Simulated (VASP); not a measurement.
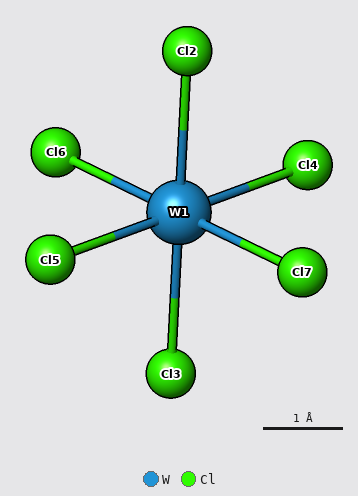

Fig. 1: The starting structure (ball-and-stick view of the molecule without its box, seen at a tilt; atoms are numbered from 1 in the order of the input). Bond lengths as drawn: Cl–W 2.28 Å.

**Geometry relaxation of WCl6**

WCl6 (7 atoms in the cell), computed with Kohn-Sham DFT of a periodic cell, rev-vdW-DF2, VASP PAW PBE potentials, recommended (VASP 6.6.1).

The run did not end well.

### INCAR
```
AGGAC = 0.0
ALGO = Fast
EDIFF = 1E-6
EDIFFG = -0.01
ENCUT = 520
GGA = MK
IBRION = 2
ISIF = 2
ISMEAR = 0
LASPH = True
LCHARG = False
LREAL = False
LUSE_VDW = True
LWAVE = False
NELM = 60
NSW = 40
PARAM1 = 0.1234
PARAM2 = 0.711357
PREC = Accurate
SIGMA = 0.01
ZAB_VDW = -1.8867
```

### KPOINTS
```
k-points
0
Gamma
  1 1 1
```

### POSCAR
```
WCl6
1.0
   14.0000000000      0.0000000000      0.0000000000
    0.0000000000     14.3000000000      0.0000000000
    0.0000000000      0.0000000000     14.6000000000
W Cl
1 6
Direct
    0.5000000000      0.5000000000      0.5000000000
    0.6628571400      0.5000000000      0.5000000000
    0.3371428600      0.5000000000      0.5000000000
    0.5000000000      0.6594405600      0.5000000000
    0.5000000000      0.3405594400      0.5000000000
    0.5000000000      0.5000000000      0.6561643800
    0.5000000000      0.5000000000      0.3438356200
```

Run on 1 thread of Intel Xeon (Sapphire Rapids), 64 GiB of memory available, shared host.

Run as:
```bash
cat potpaw_PBE.64/W_sv/POTCAR potpaw_PBE.64/Cl/POTCAR > POTCAR
mpirun -np 1 vasp_gam > vasp.out
```

### OSZICAR
```
N       E                     dE             d eps       ncg     rms          rms(c)
DAV:   1     0.559211111521E+03    0.55921E+03   -0.18323E+04    82   0.108E+03
DAV:   2     0.176209693210E+03   -0.38300E+03   -0.37803E+03   116   0.172E+02
DAV:   3    -0.732311518950E-01   -0.17628E+03   -0.17595E+03    83   0.111E+02
DAV:   4    -0.222785123564E+02   -0.22205E+02   -0.22156E+02    84   0.478E+01
DAV:   5    -0.225078894663E+02   -0.22938E+00   -0.22805E+00    76   0.641E+00    0.279E+01
RMM:   6    -0.177740577700E+02    0.47338E+01   -0.22155E+01    73   0.186E+01    0.751E+00
RMM:   7    -0.175259485963E+02    0.24811E+00   -0.14645E+00    69   0.631E+00    0.589E+00
RMM:   8    -0.175581643430E+02   -0.32216E-01   -0.10012E+00    69   0.402E+00    0.122E+00
RMM:   9    -0.175539368647E+02    0.42275E-02   -0.40754E-01    72   0.273E+00    0.202E+00
RMM:  10    -0.175436362268E+02    0.10301E-01   -0.41286E-02    70   0.102E+00    0.190E+00
RMM:  11    -0.175225856192E+02    0.21051E-01   -0.35445E-02    74   0.845E-01    0.299E-01
RMM:  12    -0.175210680331E+02    0.15176E-02   -0.19671E-02    73   0.484E-01    0.186E-01
RMM:  13    -0.175215211750E+02   -0.45314E-03   -0.26472E-03    77   0.237E-01    0.243E-01
RMM:  14    -0.175213077814E+02    0.21339E-03   -0.85211E-04    69   0.136E-01    0.226E-01
RMM:  15    -0.175213217408E+02   -0.13959E-04   -0.43470E-04    76   0.891E-02    0.981E-02
RMM:  16    -0.175214322347E+02   -0.11049E-03   -0.10518E-04    78   0.480E-02    0.176E-02
RMM:  17    -0.175215351127E+02   -0.10288E-03   -0.30407E-05    76   0.232E-02    0.872E-03
RMM:  18    -0.175216312178E+02   -0.96105E-04   -0.12478E-05    70   0.154E-02    0.265E-02
RMM:  19    -0.175216797792E+02   -0.48561E-04   -0.35822E-06    47   0.101E-02    0.211E-02
RMM:  20    -0.175217142612E+02   -0.34482E-04   -0.94781E-06    67   0.107E-02    0.601E-03
RMM:  21    -0.175217178921E+02   -0.36309E-05   -0.29319E-06    46   0.658E-03    0.730E-03
RMM:  22    -0.175217210302E+02   -0.31380E-05   -0.59667E-07    38   0.381E-03    0.463E-03
RMM:  23    -0.175217265432E+02   -0.55131E-05   -0.20271E-06    42   0.492E-03    0.611E-03
RMM:  24    -0.175217269957E+02   -0.45246E-06   -0.23505E-07    35   0.263E-03
   1 F= -.17521727E+02 E0= -.17521727E+02  d E =-.175217E+02
       N       E                     dE             d eps       ncg     rms          rms(c)
DAV:   1    -0.175344853302E+02   -0.12759E-01   -0.57095E+00    84   0.100E+01    0.203E+00
RMM:   2    -0.175472910823E+02   -0.12806E-01   -0.18065E-01    66   0.232E+00    0.101E+00
RMM:   3    -0.175500384102E+02   -0.27473E-02   -0.31939E-02    76   0.103E+00    0.458E-01
RMM:   4    -0.175497788116E+02    0.25960E-03   -0.50810E-03    74   0.432E-01    0.405E-01
RMM:   5    -0.175496701382E+02    0.10867E-03   -0.24619E-03    72   0.279E-01    0.124E-01
RMM:   6    -0.175496370336E+02    0.33105E-04   -0.30898E-04    75   0.110E-01    0.243E-02
RMM:   7    -0.175496660127E+02   -0.28979E-04   -0.11674E-04    68   0.551E-02    0.180E-02
RMM:   8    -0.175496872417E+02   -0.21229E-04   -0.12128E-05    63   0.246E-02    0.152E-02
RMM:   9    -0.175497037736E+02   -0.16532E-04   -0.67114E-06    53   0.139E-02    0.394E-03
RMM:  10    -0.175497242609E+02   -0.20487E-04   -0.49155E-06    51   0.988E-03    0.341E-03
RMM:  11    -0.175497236430E+02    0.61795E-06   -0.92034E-07    38   0.509E-03
```

### Parts of OUTCAR
```
EDIFF = 1E-6
   EDIFFG = -0.01
   ENCUT = 520
   GGA = MK
   IBRION = 2
   ISIF = 2
   ISMEAR = 0
   LASPH = True
   LREAL = False
   NELM = 60
   NSW = 40
   PREC = Accurate

 ion  position               nearest neighbor table
   1  0.500  0.500  0.500-   6 2.28   7 2.28   2 2.28   3 2.28   4 2.28   5 2.28
   2  0.663  0.500  0.500-   1 2.28
   3  0.337  0.500  0.500-   1 2.28
   4  0.500  0.659  0.500-   1 2.28
   5  0.500  0.341  0.500-   1 2.28
   6  0.500  0.500  0.656-   1 2.28
   7  0.500  0.500  0.344-   1 2.28

  LATTYP: Found a simple orthorhombic cell.
 ALAT       =    14.0000000000
 B/A-ratio  =     1.0214285714
 C/A-ratio  =     1.0428571429

  Lattice vectors:

 A1 = (  14.0000000000,   0.0000000000,   0.0000000000)
 A2 = (   0.0000000000,  14.3000000000,   0.0000000000)
 A3 = (   0.0000000000,   0.0000000000,  14.6000000000)

Analysis of symmetry for initial positions (statically):
=====================================================================
 Subroutine PRICEL returns:
 Original cell was already a primitive cell.

 Routine SETGRP: Setting up the symmetry group for a
 simple orthorhombic supercell.

 Subroutine GETGRP returns: Found  8 space group operations
 (whereof  8 operations were pure point group operations)
 out of a pool of  8 trial point group operations.

The static configuration has the point symmetry D_2h.

Analysis of symmetry for dynamics (positions and initial velocities):
=====================================================================
 Subroutine PRICEL returns:
 Original cell was already a primitive cell.

 Routine SETGRP: Setting up the symmetry group for a
 simple orthorhombic supercell.

 Subroutine GETGRP returns: Found  8 space group operations
 (whereof  8 operations were pure point group operations)
 out of a pool of  8 trial point group operations.

The dynamic configuration has the point symmetry D_2h.

 Subroutine INISYM returns: Found  8 space group operations
 (whereof  8 operations are pure point group operations),
 and found     1 'primitive' translations

----------------------------------------------------------------------------------------

                                     Primitive cell

  volume of cell :    2922.9200

  direct lattice vectors                    reciprocal lattice vectors
    14.000000000  0.000000000  0.000000000     0.071428571  0.000000000  0.000000000
     0.000000000 14.300000000  0.000000000     0.000000000  0.069930070  0.000000000
     0.000000000  0.000000000 14.600000000     0.000000000  0.000000000  0.068493151

  length of vectors
    14.000000000 14.300000000 14.600000000     0.071428571  0.069930070  0.068493151

  position of ions in fractional coordinates (direct lattice)
     0.500000000  0.500000000  0.500000000
     0.662857140  0.500000000  0.500000000
     0.337142860  0.500000000  0.500000000
     0.500000000  0.659440560  0.500000000
     0.500000000  0.340559440  0.500000000
     0.500000000  0.500000000  0.656164380
     0.500000000  0.500000000  0.343835620

  ion indices of the primitive-cell ions
   primitive index   ion index
                 1           1
                 2           2
                 3           3
                 4           4
                 5           5
                 6           6
                 7           7

----------------------------------------------------------------------------------------

 KPOINTS: k-points

Automatic generation of k-mesh.
 Grid dimensions read from file:
 generate k-points for:    1    1    1

 Generating k-lattice:

  Cartesian coordinates                     Fractional coordinates (reciprocal lattice)
     0.071428571  0.000000000  0.000000000     1.000000000  0.000000000  0.000000000
     0.000000000  0.069930070  0.000000000     0.000000000  1.000000000  0.000000000
     0.000000000  0.000000000  0.068493151     0.000000000  0.000000000  1.000000000

  Length of vectors
     0.071428571  0.069930070  0.068493151

  Shift w.r.t. Gamma in fractional coordinates (k-lattice)
     0.000000000  0.000000000  0.000000000

 Subroutine IBZKPT returns following result:
 ===========================================

 Found      1 irreducible k-points:

 Following reciprocal coordinates:
            Coordinates               Weight
  0.000000  0.000000  0.000000      1.000000
   k-points           NKPTS =      1   k-points in BZ     NKDIM =      1   number of bands    NBANDS=     33
   number of dos      NEDOS =    301   number of ions     NIONS =      7
   total plane-waves  NPLWV = ******
   dimension x,y,z NGX =   108 NGY =  108 NGZ =  112
   dimension x,y,z NGXF=   216 NGYF=  216 NGZF=  224
   ions per type =               1   6
   NGX,Y,Z   is equivalent  to a cutoff of  12.82, 12.56, 12.75 a.u.
   NGXF,Y,Z  is equivalent  to a cutoff of  25.65, 25.11, 25.51 a.u.
 SYSTEM =  unknown system
   PREC   = accura    normal or accurate (medium, high low for compatibility)
   ISTART =      0    job   : 0-new  1-cont  2-samecut
   ICHARG =      2    charge: 1-file 2-atom 10-const
   ISPIN  =      1    spin polarized calculation?
   LNONCOLLINEAR =      F non collinear calculations
   LSORBIT =      F    spin-orbit coupling
   LASPH  =      T    aspherical Exc in radial PAW
   ENCUT  =  520.0 eV  38.22 Ry    6.18 a.u.  26.03 26.59 27.15*2*pi/ulx,y,z
   NELM   =     60;   NELMIN=  2; NELMDL= -5     # of ELM steps
   EDIFF  = 0.1E-05   stopping-criterion for ELM
   LREAL  =      F    real-space projection
   EDIFFG = -.1E-01   stopping-criterion for IOM
   NSW    =     40    number of steps for IOM
   IBRION =      2    ionic relax: 0-MD 1-quasi-New 2-CG
   NFREE  =      1    steps in history (QN), initial steepest desc. (CG)
   ISIF   =      2    stress and relaxation
   ISYM   =      2    0-nonsym 1-usesym 2-fastsym
   POTIM  = 0.5000    time-step for ionic-motion
   TEBEG  =    0.0;   TEEND  =   0.0 temperature during run
   PSTRESS=    0.0 pullay stress
   NELECT =      56.0000    total number of electrons
   NUPDOWN=      -1.0000    fix difference up-down
   EMIN   =  10.00;   EMAX   =-10.00  energy-range for DOS
   EFERMI =   0.00;   METHOD = LEGACY
   ISMEAR =     0;   SIGMA  =   0.01  broadening in eV -4-tet -1-fermi 0-gaus
   EFERMI_NEDOS =   21; number of points for ismear=-14 and -15
   IALGO  =     68    algorithm
   IMIX   =      4    mixing-type and parameters
     AMIX     =   0.40;   BMIX     =  1.00
     AMIX_MAG =   1.60;   BMIX_MAG =  1.00
  volume/ion in A,a.u.               =     417.56      2817.83
  Fermi-wavevector in a.u.,A,eV,Ry     =   0.438058  0.827810  2.610890  0.191895
  Thomas-Fermi vector in A             =   1.411302
   LORBIT       =      0    0 simple, 1 ext, 2 COOP (PROOUT), +10 PAW based schemes
   GGA     = MK    functional components
   LHFCALC =     F    Hartree Fock is set to
   AEXX    =    0.0000 exact exchange contribution
   IVDW_NL    =     1    kernel type
   BPARAM     = 6.3000
   IVDW    =     0    specifies the selected vdW correction
   LEPSILON=     F    determine dielectric tensor
   LRPA    =     F    only Hartree local field effects (RPA)
 conjugate gradient relaxation of ions
 non-spin polarized calculation
 RMM-DIIS sequential band-by-band and
 Gauss-broadening in eV      SIGMA  =   0.01
  energy-cutoff  :      520.00
  volume of cell :     2922.92
 maximum number of plane-waves:     39342
 NGX is ok and might be reduce to   108
   NGX = 53   NGY = 53   NGZ = 55

--------------------------------------- Ionic step        1  -------------------------------------------

 number of electron      55.9999995 magnetization

 Free energy of the ion-electron system (eV)
  ---------------------------------------------------
  ext. energy  EPLUGINS =         0.00000000
  ---------------------------------------------------
  free energy    TOTEN  =       -17.52172700 eV

  energy without entropy =      -17.52172700  energy(sigma->0) =      -17.52172700

------------------------ aborting loop because EDIFF is reached ----------------------------------------

  FORCE on cell =-STRESS in cart. coord.  units (eV):
  Direction    XX          YY          ZZ          XY          YZ          ZX
  --------------------------------------------------------------------------------------
  -------------------------------------------------------------------------------------
  Total        1.9015287      1.9022273      1.9026606      0.0000000      0.0000000      0.0000000
  in kB        1.0423091      1.0426920      1.0429295      0.0000000      0.0000000      0.0000000
  external PRESSURE =       1.0426436 kB  Pullay stress =       0.0000000 kB

 VOLUME and BASIS-vectors are now :
 -----------------------------------------------------------------------------
  energy-cutoff  :      520.00
  volume of cell :     2922.92
      direct lattice vectors                 reciprocal lattice vectors
    14.000000000  0.000000000  0.000000000     0.071428571  0.000000000  0.000000000
     0.000000000 14.300000000  0.000000000     0.000000000  0.069930070  0.000000000
     0.000000000  0.000000000 14.600000000     0.000000000  0.000000000  0.068493151

 POSITION                                       TOTAL-FORCE (eV/Angst)
 -----------------------------------------------------------------------------------
      7.00000      7.15000      7.30000         0.000000      0.000000      0.000000
      9.28000      7.15000      7.30000         0.447668      0.000000      0.000000
      4.72000      7.15000      7.30000        -0.447668      0.000000      0.000000
      7.00000      9.43000      7.30000         0.000000      0.447787      0.000000
      7.00000      4.87000      7.30000         0.000000     -0.447787      0.000000
      7.00000      7.15000      9.58000         0.000000      0.000000      0.447592
      7.00000      7.15000      5.02000         0.000000      0.000000     -0.447592
 -----------------------------------------------------------------------------------
    total drift:                                0.000000      0.000000      0.000000

  FREE ENERGIE OF THE ION-ELECTRON SYSTEM (eV)
  ---------------------------------------------------
  free  energy   TOTEN  =       -17.5217269957 eV

  energy  without entropy=      -17.5217269957  energy(sigma->0) =      -17.52172700

Total vdW correction in eV:     10.6488958

--------------------------------------- Ionic step        2  -------------------------------------------

Total vdW correction in eV:     10.6934472

 number of electron      55.9999994 magnetization

 Free energy of the ion-electron system (eV)
  ---------------------------------------------------
  ext. energy  EPLUGINS =         0.00000000
  ---------------------------------------------------
  free energy    TOTEN  =       -17.54972364 eV

  energy without entropy =      -17.54972364  energy(sigma->0) =      -17.54972364

 E-fermi :  -7.3467     XC(G=0):  -1.0027     alpha+bet : -0.4852

 val. band max:       -7.4336733579   @ k =   0.0000   0.0000   0.0000
 cond. band min:      -5.3304845344   @ k =   0.0000   0.0000   0.0000
 fundamental gap:      2.1031888234
 Fermi energy:        -7.3467188320

 k-point     1 :       0.0000    0.0000    0.0000
  band No.  band energies     occupation
      1     -82.3272      2.00000
      2     -46.3792      2.00000
      3     -46.3792      2.00000
      4     -46.3792      2.00000
      5     -21.3086      2.00000
      6     -20.6121      2.00000
      7     -20.6121      2.00000
      8     -20.4232      2.00000
      9     -20.4232      2.00000
     10     -20.4232      2.00000
     11     -11.2540      2.00000
     12     -10.9939      2.00000
     13     -10.9938      2.00000
     14     -10.3558      2.00000
     15     -10.3558      2.00000
     16     -10.3557      2.00000
     17      -9.4896      2.00000
     18      -9.4896      2.00000
     19      -9.4896      2.00000
     20      -8.1102      2.00000
     21      -8.1102      2.00000
     22      -8.1102      2.00000
     23      -8.0159      2.00000
     24      -8.0159      2.00000
     25      -8.0159      2.00000
     26      -7.4337      2.00000
     27      -7.4337      2.00000
     28      -7.4337      2.00000
     29      -5.3305      0.00000
     30      -5.3305      0.00000
     31      -5.3305      0.00000
     32      -1.9830      0.00000
     33      -0.4857      0.00000

------------------------ aborting loop because EDIFF is reached ----------------------------------------
```

### Outcome

| quantity | value |
| --- | --- |
| outcome | stopped at the time limit |
| wall time | 57 min |

### What went wrong

The run was cut off by its time limit, so the output is incomplete.
